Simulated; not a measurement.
# C6CrO6, C5CrO5, C4CrO4 and more: relaxing the atoms, part 3 of 4

Aim: for C6CrO6, C5CrO5, C4CrO4 and more, 14 runs in a chain (relaxing the atoms).

DFT PBE0, Gaussian basis def2-TZVP, and further levels as typed in the inputs. The steps go on from the part before.

### Step 6. Relaxing the atoms: C4CrO4

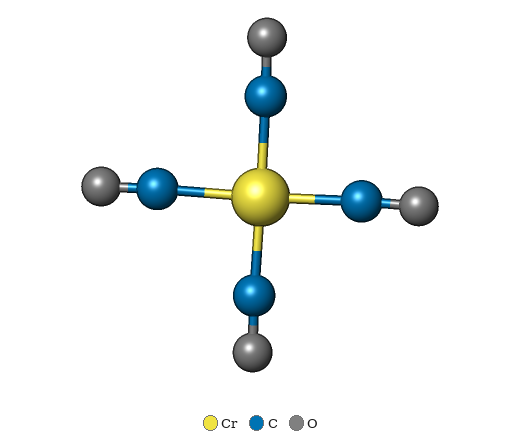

The structure of this step (chromium yellow, carbon blue, oxygen grey).

input.yaml reads:

```yaml
relax:
  f_tol: 0.001
  max_steps: 200
crystal:
  periodic: [false, false, false]
  atoms:
    - { symbol: Cr, position_ang: [0.032487, -0.012235, -0.010563] }
    - { symbol: C, position_ang: [1.978541, 0.017308, -0.046031] }
    - { symbol: C, position_ang: [-1.965104, -0.015224, 0.006381] }
    - { symbol: C, position_ang: [-0.004987, 2.029242, -0.041203] }
    - { symbol: C, position_ang: [-0.006448, -2.007681, 0.022675] }
    - { symbol: O, position_ang: [3.108002, -0.003449, -0.017557] }
    - { symbol: O, position_ang: [-3.129156, 0.011656, -0.022012] }
    - { symbol: O, position_ang: [0.022894, 3.148032, 0.01005] }
    - { symbol: O, position_ang: [0.018017, -3.143675, -0.002458] }
magnetization:
  spin_polarized: true
  initial_magnetization: 1
total_charge: 1
basis:
  gaussian: { orbitals: def2-TZVP }
hamiltonian:
  xc: pbe0
scf:
  lower_state_search: light
```

On the command line:

```console
$ dft run input.yaml --threads 16 --pin off --max-ram 49152MiB --backend cpu --events-out ev --progress --plain --runs-dir out
```

The program printed, shortened:

```text
Warning: RAYON_NUM_THREADS=16 ignored (pool sized by the plan → 16); use --threads N
[...]
Functional definition: PBE0
[...]
1813 factors; their error is unknown
[...]
mean field -40735.48189096 eV, -1497.0013479913 hartree, gradient 9.7e-6 eV, S^2 1.621615; 8 other end points of the search recorded, 0 dependent functions left out
[...]
reference -40735.48192429 eV, -1497.0013492162 hartree; 40, 39 occupied and 253, 254 virtual orbitals, 1813 factors
[...]
Atom 4 at     0.006479    -2.018252    -0.004533 Å, force     0.000097    -0.000309     0.000088 eV/Å
Atom 5 at     3.122268     0.001823    -0.021416 Å, force     0.000436    -0.000105     0.000019 eV/Å
Atom 6 at    -3.110202     0.003473    -0.001535 Å, force    -0.000293    -0.000111    -0.000001 eV/Å
Atom 7 at     0.005162     3.144278    -0.020982 Å, force     0.000047     0.000183    -0.000094 eV/Å
Atom 8 at     0.006849    -3.138907    -0.000525 Å, force    -0.000019     0.000090    -0.000124 eV/Å
Dipole moment:    -0.000008     0.000012    -0.000086 e Å
```

Run time: 3.1 min. Hardware: 16 threads of Intel Xeon 6975P-C (Granite Rapids), shared host; peak memory 2.1 GiB.

Relaxation path:

| step | energy from step 1 (eV) | largest force component (eV/Å) |
| --- | --- | --- |
| 1 | 0.0000 | 4.6724 |
| 2 | -0.1456 | 0.2928 |
| 3 | -0.1526 | 0.1404 |
| 4 | -0.1502 | 0.3128 |
| 5 | -0.1538 | 0.1722 |
| 6 | -0.1558 | 0.0592 |
| 7 | -0.1560 | 0.0157 |
| 8 | -0.1560 | 0.0042 |
| 9 | -0.1560 | 0.0022 |
| 10 | -0.1560 | 0.0004 |

Step 1 is the start. Step 4 was tried and not accepted.

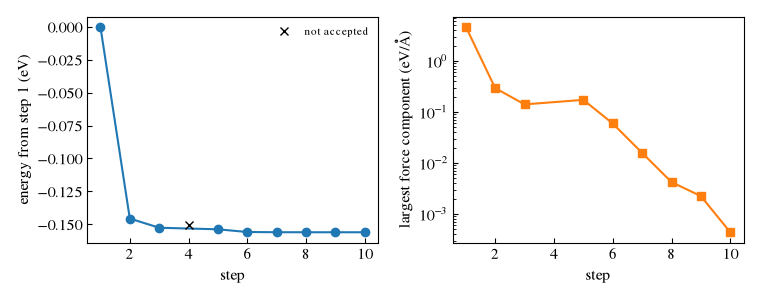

Energy and largest force along the relaxation.

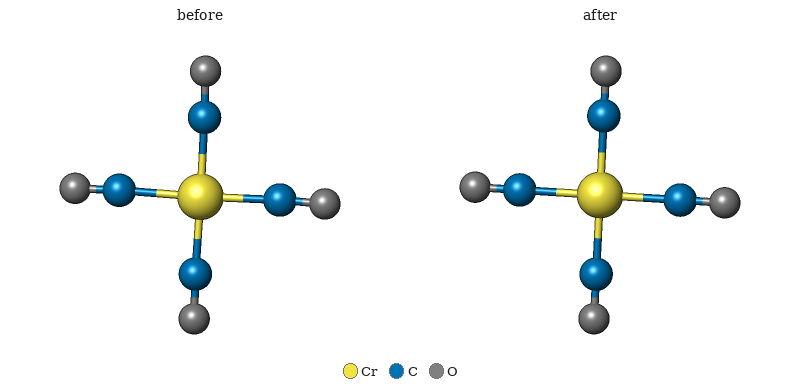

Before and after, at one scale.

Before: Bond lengths: Cr1–C2 1.947 Å, Cr1–C3 1.998 Å, Cr1–C4 2.042 Å, Cr1–C5 1.996 Å, C2–O6 1.130 Å, C3–O7 1.165 Å, C4–O8 1.120 Å, C5–O9 1.137 Å. Angles: Cr1–C2–O6 176.9°, C2–Cr1–C3 179.0°, C2–Cr1–C4 90.2°, C2–Cr1–C5 92.0°, C3–Cr1–C4 89.0°, C3–Cr1–C5 88.8°, C4–Cr1–C5 177.8°, Cr1–C3–O7 177.6°, Cr1–C4–O8 175.7°, Cr1–C5–O9 176.8°.

After: Bond lengths: Cr1–C2 1.994 Å, Cr1–C3 1.994 Å, Cr1–C4 2.021 Å, Cr1–C5 2.021 Å, C2–O6 1.123 Å, C3–O7 1.123 Å, C4–O8 1.121 Å, C5–O9 1.121 Å. Angles: Cr1–C2–O6 179.9°, C2–Cr1–C3 180.0°, C2–Cr1–C4 90.0°, C2–Cr1–C5 90.0°, C3–Cr1–C4 90.0°, C3–Cr1–C5 90.0°, C4–Cr1–C5 180.0°, Cr1–C3–O7 179.9°, Cr1–C4–O8 180.0°, Cr1–C5–O9 180.0°.

### Step 7. Relaxing the atoms

input.yaml reads:

```yaml
relax:
  f_tol: 0.001
  max_steps: 200
crystal:
  periodic: [false, false, false]
  atoms:
    - { symbol: Cr, position_ang: [0.032487, -0.012235, -0.010563] }
    - { symbol: C, position_ang: [2.078541, 0.017308, -0.046031] }
    - { symbol: C, position_ang: [-2.065104, -0.015224, 0.006381] }
    - { symbol: C, position_ang: [-0.004987, 2.129242, -0.041203] }
    - { symbol: C, position_ang: [-0.006448, -2.107681, 0.022675] }
    - { symbol: O, position_ang: [3.208002, -0.003449, -0.017557] }
    - { symbol: O, position_ang: [-3.229156, 0.011656, -0.022012] }
    - { symbol: O, position_ang: [0.022894, 3.248032, 0.01005] }
    - { symbol: O, position_ang: [0.018017, -3.243675, -0.002458] }
magnetization:
  spin_polarized: true
  initial_magnetization: 3
total_charge: 1
basis:
  gaussian: { orbitals: def2-TZVP }
hamiltonian:
  xc: pbe0
scf:
  lower_state_search: light
```

On the command line:

```console
$ dft run input.yaml --threads 16 --pin off --max-ram 49152MiB --backend cpu --events-out ev --progress --plain --runs-dir out
```

The program printed, shortened:

```text
Warning: RAYON_NUM_THREADS=16 ignored (pool sized by the plan → 16); use --threads N
[...]
[... 1 set-up line as earlier in the session ...]
[...]
1813 factors; their error is unknown
[...]
mean field -40736.15843530 eV, -1497.0262105373 hartree, gradient 4.7e-5 eV, S^2 3.887311; 2 other end points of the search recorded, 0 dependent functions left out
[...]
reference -40736.15846901 eV, -1497.0262117761 hartree; 41, 38 occupied and 252, 255 virtual orbitals, 1813 factors
[...]
Atom 4 at     0.006031    -2.026470    -0.004913 Å, force    -0.000197    -0.000246     0.000033 eV/Å
Atom 5 at     3.156691     0.002250    -0.021274 Å, force    -0.000008     0.000101    -0.000001 eV/Å
Atom 6 at    -3.144360     0.002938    -0.001050 Å, force    -0.000082    -0.000036     0.000009 eV/Å
Atom 7 at     0.005605     3.153225    -0.020984 Å, force     0.000166     0.000053    -0.000026 eV/Å
Atom 8 at     0.005858    -3.147834    -0.001431 Å, force     0.000127     0.000259    -0.000015 eV/Å
Dipole moment:     0.000087     0.000024    -0.000007 e Å
```

It took 17 s on 16 threads of Intel Xeon 6975P-C (Granite Rapids), shared host; peak memory 1.4 GiB.

The steps of the relaxation:

| step | energy from step 1 (eV) | largest force component (eV/Å) |
| --- | --- | --- |
| 1 | 0.0000 | 4.8531 |
| 2 | -0.2206 | 0.5295 |
| 3 | -0.2411 | 0.2814 |
| 4 | -0.2430 | 0.0030 |
| 5 | -0.2430 | 0.0019 |
| 6 | -0.2430 | 0.0003 |

Step 1 is the start.

Before: Bond lengths: Cr1–C2 2.047 Å, Cr1–C3 2.098 Å, Cr1–C4 2.142 Å, Cr1–C5 2.096 Å, C2–O6 1.130 Å, C3–O7 1.165 Å, C4–O8 1.120 Å, C5–O9 1.137 Å. Angles: Cr1–C2–O6 176.9°, C2–Cr1–C3 179.1°, C2–Cr1–C4 90.2°, C2–Cr1–C5 91.9°, C3–Cr1–C4 89.1°, C3–Cr1–C5 88.8°, C4–Cr1–C5 177.9°, Cr1–C3–O7 177.7°, Cr1–C4–O8 175.8°, Cr1–C5–O9 176.8°.

After: Bond lengths: Cr1–C2 2.029 Å, Cr1–C3 2.029 Å, Cr1–C4 2.029 Å, Cr1–C5 2.029 Å, C2–O6 1.121 Å, C3–O7 1.121 Å, C4–O8 1.121 Å, C5–O9 1.121 Å. Angles: Cr1–C2–O6 180.0°, C2–Cr1–C3 180.0°, C2–Cr1–C4 90.0°, C2–Cr1–C5 90.0°, C3–Cr1–C4 90.0°, C3–Cr1–C5 90.0°, C4–Cr1–C5 180.0°, Cr1–C3–O7 180.0°, Cr1–C4–O8 180.0°, Cr1–C5–O9 180.0°.

### Step 8. Relaxing the atoms

input.yaml reads:

```yaml
relax:
  f_tol: 0.001
  max_steps: 200
crystal:
  periodic: [false, false, false]
  atoms:
    - { symbol: Cr, position_ang: [0.032487, -0.012235, -0.010563] }
    - { symbol: C, position_ang: [1.306446, 1.345214, 1.281875] }
    - { symbol: C, position_ang: [1.362802, -1.34313, -1.321525] }
    - { symbol: C, position_ang: [-1.332893, 1.357148, -1.369108] }
    - { symbol: C, position_ang: [-1.334354, -1.335587, 1.350581] }
    - { symbol: O, position_ang: [1.958314, 1.976863, 1.962754] }
    - { symbol: O, position_ang: [1.981156, -1.968655, -2.002324] }
    - { symbol: O, position_ang: [-1.957417, 1.998343, -1.970262] }
    - { symbol: O, position_ang: [-1.962294, -1.993986, 1.977854] }
magnetization:
  spin_polarized: true
  initial_magnetization: 5
total_charge: 1
basis:
  gaussian: { orbitals: def2-TZVP }
hamiltonian:
  xc: pbe0
scf:
  lower_state_search: light
```

On the command line:

```console
$ dft run input.yaml --threads 16 --pin off --max-ram 49152MiB --backend cpu --events-out ev --progress --plain --runs-dir out
```

The program printed, shortened:

```text
Warning: RAYON_NUM_THREADS=16 ignored (pool sized by the plan → 16); use --threads N
[...]
[... 1 set-up line as earlier in the session ...]
[...]
1813 factors; their error is unknown
[...]
mean field -40736.04041264 eV, -1497.0218732847 hartree, gradient 5.9e-5 eV, S^2 8.759899; 0 other end points of the search recorded, 0 dependent functions left out
[...]
reference -40736.04044864 eV, -1497.0218746077 hartree; 42, 37 occupied and 251, 256 virtual orbitals, 1813 factors
[...]
Atom 4 at    -1.235875    -1.243535     1.233507 Å, force    -0.000023    -0.000186     0.000309 eV/Å
Atom 5 at     1.891062     1.896869     1.878189 Å, force    -0.000272    -0.000396    -0.000490 eV/Å
Atom 6 at     1.899584    -1.884039    -1.899696 Å, force    -0.000328     0.000451     0.000506 eV/Å
Atom 7 at    -1.886564     1.887770    -1.902404 Å, force     0.000209    -0.000353     0.000412 eV/Å
Atom 8 at    -1.879768    -1.889922     1.879260 Å, force     0.000166     0.000313    -0.000407 eV/Å
Dipole moment:    -0.000033     0.000001    -0.000016 e Å
```

It took 16 s on 16 threads of Intel Xeon 6975P-C (Granite Rapids), shared host; peak memory 1.4 GiB.

Step by step:

```csv
step,energy from step 1 (eV),largest force component (eV/Å)
1,0.0000,3.7990
2,-0.3254,0.2656
3,-0.3539,0.0851
4,-0.3577,0.0109
5,-0.3577,0.0006
6,-0.3577,0.0011
7,-0.3577,0.0005
```

Step 1 is the start.

Before: Bond lengths: Cr1–C2 2.266 Å, Cr1–C3 2.293 Å, Cr1–C4 2.363 Å, Cr1–C5 2.339 Å, C2–O6 1.135 Å, C3–O7 1.112 Å, C4–O8 1.078 Å, C5–O9 1.105 Å. Angles: Cr1–C2–O6 177.0°, C2–Cr1–C3 110.3°, C2–Cr1–C4 107.8°, C2–Cr1–C5 109.6°, C3–Cr1–C4 110.0°, C3–Cr1–C5 110.1°, C4–Cr1–C5 108.9°, Cr1–C3–O7 177.1°, Cr1–C4–O8 178.7°, Cr1–C5–O9 177.9°.

After: Bond lengths: Cr1–C2 2.155 Å, Cr1–C3 2.155 Å, Cr1–C4 2.155 Å, Cr1–C5 2.155 Å, C2–O6 1.118 Å, C3–O7 1.118 Å, C4–O8 1.118 Å, C5–O9 1.118 Å. Angles: Cr1–C2–O6 180.0°, C2–Cr1–C3 109.5°, C2–Cr1–C4 109.5°, C2–Cr1–C5 109.5°, C3–Cr1–C4 109.5°, C3–Cr1–C5 109.5°, C4–Cr1–C5 109.5°, Cr1–C3–O7 180.0°, Cr1–C4–O8 180.0°, Cr1–C5–O9 180.0°.

### Step 9. Relaxing the atoms: C3CrO3

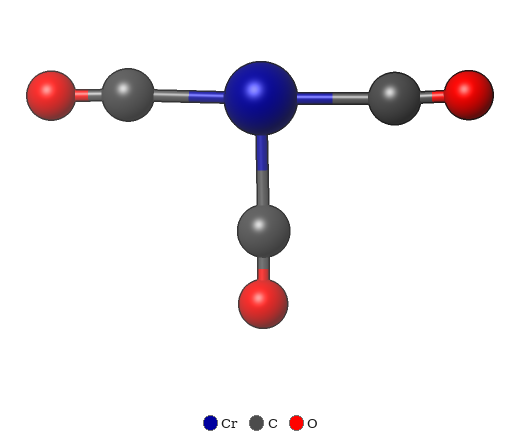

The structure of this step (chromium blue, carbon dark grey, oxygen red).

input.yaml reads:

```yaml
relax:
  f_tol: 0.001
  max_steps: 200
crystal:
  periodic: [false, false, false]
  atoms:
    - { symbol: Cr, position_ang: [0.032487, -0.012235, -0.010563] }
    - { symbol: C, position_ang: [-0.021459, 0.017308, 2.053969] }
    - { symbol: C, position_ang: [0.034896, -0.015224, -2.093619] }
    - { symbol: C, position_ang: [2.095013, 0.029242, -0.041203] }
    - { symbol: O, position_ang: [-0.006448, -0.007681, 3.252675] }
    - { symbol: O, position_ang: [-0.021998, -0.003449, -3.247557] }
    - { symbol: O, position_ang: [3.230844, 0.011656, -0.022012] }
magnetization:
  spin_polarized: true
  initial_magnetization: 3
total_charge: 1
basis:
  gaussian: { orbitals: def2-TZVP }
hamiltonian:
  xc: pbe0
scf:
  lower_state_search: light
```

On the command line:

```console
$ dft run input.yaml --threads 16 --pin off --max-ram 49152MiB --backend cpu --events-out ev --progress --plain --runs-dir out
```

The program printed, shortened:

```text
Warning: RAYON_NUM_THREADS=16 ignored (pool sized by the plan → 16); use --threads N
[...]
[... 1 set-up line as earlier in the session ...]
[...]
1482 factors; their error is unknown
[...]
mean field -37653.28377636 eV, -1383.7326564687 hartree, gradient 3.2e-5 eV, S^2 3.884305; 6 other end points of the search recorded, 0 dependent functions left out
[...]
reference -37653.28380692 eV, -1383.7326575920 hartree; 34, 31 occupied and 197, 200 virtual orbitals, 1482 factors
[...]
Atom 2 at     0.017265    -0.006854    -2.052624 Å, force    -0.000012     0.000036    -0.000018 eV/Å
Atom 3 at     2.020076     0.012584    -0.015781 Å, force     0.000195     0.000024    -0.000017 eV/Å
Atom 4 at     0.042304     0.003134     3.142482 Å, force    -0.000042     0.000013    -0.000056 eV/Å
Atom 5 at     0.040398    -0.008768    -3.173110 Å, force    -0.000005    -0.000023     0.000123 eV/Å
Atom 6 at     3.145109     0.021356    -0.015973 Å, force    -0.000227    -0.000016    -0.000092 eV/Å
Dipole moment:    -0.561181    -0.004373     0.000116 e Å
```

It took 13 s on 16 threads of Intel Xeon 6975P-C (Granite Rapids), shared host; peak memory 0.93 GiB.

The steps of the relaxation:

```csv
step,energy from step 1 (eV),largest force component (eV/Å)
1,0.0000,7.6358
2,-0.4690,0.7110
3,-0.4876,0.2965
4,-0.4910,0.0761
5,-0.4915,0.0154
6,-0.4915,0.0049
7,-0.4915,0.0002
```

Step 1 is the start.

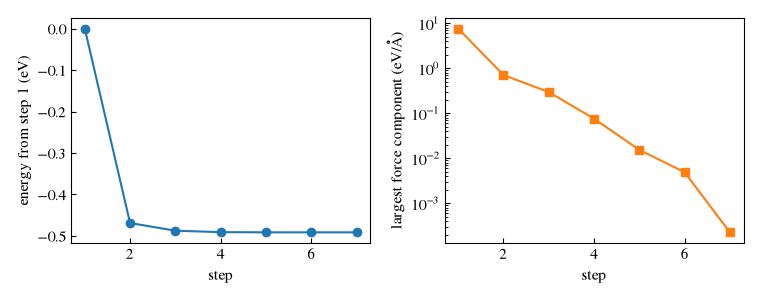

Energy and largest force along the relaxation.

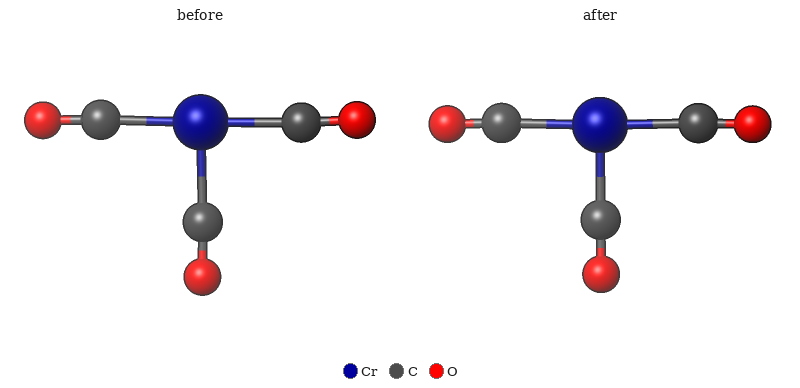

The structure before (left) and after (right) the relaxation, drawn at the same scale.

Before: Bond lengths: Cr1–C2 2.065 Å, Cr1–C3 2.083 Å, Cr1–C4 2.063 Å, C2–O5 1.199 Å, C3–O6 1.155 Å, C4–O7 1.136 Å. Angles: Cr1–C2–O5 177.0°, C2–Cr1–C3 178.4°, C2–Cr1–C4 92.3°, C3–Cr1–C4 89.1°, Cr1–C3–O6 177.0°, Cr1–C4–O7 177.3°.

After: Bond lengths: Cr1–C2 2.038 Å, Cr1–C3 2.038 Å, Cr1–C4 1.960 Å, C2–O5 1.121 Å, C3–O6 1.121 Å, C4–O7 1.125 Å. Angles: Cr1–C2–O5 177.6°, C2–Cr1–C3 177.6°, C2–Cr1–C4 91.2°, C3–Cr1–C4 91.2°, Cr1–C3–O6 177.6°, Cr1–C4–O7 180.0°.

### Step 10. Relaxing the atoms

input.yaml reads:

```yaml
relax:
  f_tol: 0.001
  max_steps: 200
crystal:
  periodic: [false, false, false]
  atoms:
    - { symbol: Cr, position_ang: [0.032487, -0.012235, -0.010563] }
    - { symbol: C, position_ang: [2.228541, 0.017308, -0.046031] }
    - { symbol: C, position_ang: [-1.090129, 1.933319, 0.006381] }
    - { symbol: C, position_ang: [-1.130012, -1.919301, -0.041203] }
    - { symbol: O, position_ang: [3.373552, -0.007681, 0.022675] }
    - { symbol: O, position_ang: [-1.712035, 2.923696, -0.017557] }
    - { symbol: O, position_ang: [-1.689193, -2.915488, -0.022012] }
magnetization:
  spin_polarized: true
  initial_magnetization: 5
total_charge: 1
basis:
  gaussian: { orbitals: def2-TZVP }
hamiltonian:
  xc: pbe0
scf:
  lower_state_search: light
```

On the command line:

```console
$ dft run input.yaml --threads 16 --pin off --max-ram 49152MiB --backend cpu --events-out ev --progress --plain --runs-dir out
```

The program printed, shortened:

```text
Warning: RAYON_NUM_THREADS=16 ignored (pool sized by the plan → 16); use --threads N
[...]
[... 1 set-up line as earlier in the session ...]
[...]
1482 factors; their error is unknown
[...]
mean field -37654.16139394 eV, -1383.7649083201 hartree, gradient 7.0e-5 eV, S^2 8.759326; 0 other end points of the search recorded, 0 dependent functions left out
[...]
reference -37654.16142851 eV, -1383.7649095906 hartree; 35, 30 occupied and 196, 201 virtual orbitals, 1482 factors
[...]
Atom 2 at    -1.072572     1.866243    -0.010907 Å, force    -0.000042    -0.000339    -0.000122 eV/Å
Atom 3 at    -1.074609    -1.859404    -0.026933 Å, force    -0.000151     0.000135    -0.000109 eV/Å
Atom 4 at     3.269986     0.000939    -0.004951 Å, force    -0.000041     0.000002     0.000054 eV/Å
Atom 5 at    -1.630708     2.833853    -0.008514 Å, force     0.000074     0.000101     0.000054 eV/Å
Atom 6 at    -1.633797    -2.826393    -0.032852 Å, force     0.000114    -0.000008     0.000047 eV/Å
Dipole moment:     0.000026     0.000011    -0.000045 e Å
```

Run time: 9.3 s. Hardware: 16 threads of Intel Xeon 6975P-C (Granite Rapids), shared host; peak memory 0.92 GiB.

Relaxation path:

```csv
step,E - E(step 1) (eV),largest force component (eV/Å)
1,0.0000,4.9799
2,-0.3124,0.2205
3,-0.3196,0.1127
4,-0.3206,0.0016
5,-0.3206,0.0103
6,-0.3206,0.0002
7,-0.3207,0.0003
```

Step 1 is the start.

Before: Bond lengths: Cr1–C2 2.197 Å, Cr1–C3 2.246 Å, Cr1–C4 2.234 Å, C2–O5 1.147 Å, C3–O6 1.170 Å, C4–O7 1.143 Å. Angles: Cr1–C2–O5 175.2°, C2–Cr1–C3 119.2°, C2–Cr1–C4 122.1°, C3–Cr1–C4 118.7°, Cr1–C3–O6 177.3°, Cr1–C4–O7 177.3°.

After: Bond lengths: Cr1–C2 2.151 Å, Cr1–C3 2.151 Å, Cr1–C4 2.151 Å, C2–O5 1.117 Å, C3–O6 1.117 Å, C4–O7 1.117 Å. Angles: Cr1–C2–O5 180.0°, C2–Cr1–C3 120.0°, C2–Cr1–C4 120.0°, C3–Cr1–C4 120.0°, Cr1–C3–O6 180.0°, Cr1–C4–O7 180.0°.

(Part 3 of 4 ends here.)
